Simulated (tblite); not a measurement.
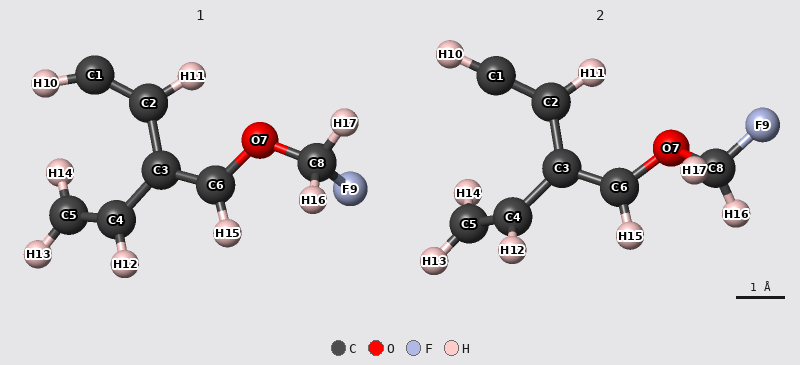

Two geometries of C7H8FO (multiplicity 2), drawn at one scale. One is the start of a relaxation, the other its converged end. The picture is a ball-and-stick view, seen at a tilt.

Computed with GFN2-xTB geometry optimisation, gas phase (tblite 0.8.0). 

> Which one is relaxed?

Structure 1 is the relaxed one. The energy falls by 11.3 kcal/mol in 141 geometry steps. The atom that moves furthest after the best rigid fit is F9 (1.73 Å). Largest moves by element: F 1.73 Å, H 1.59 Å, O 0.66 Å, C 0.34 Å. Near-neighbour distances that change, for instance: O7–C8 1.427 → 1.365 Å, C8–F9 1.353 → 1.375 Å, C2–C3 1.464 → 1.482 Å, C4–H12 1.100 → 1.084 Å. Among the angles between lasting bonds that change: C2–C1–H10 179.1° → 141.5°, C3–C2–H11 117.6° → 111.6°, C1–C2–C3 123.8° → 128.8°. Groups turn about O7–C8 by about 110°, C6–O7 by about 40°, C3–C4 by about 25°. The run took 0.76 s on 1 thread of Arm Neoverse V2 (shared host).
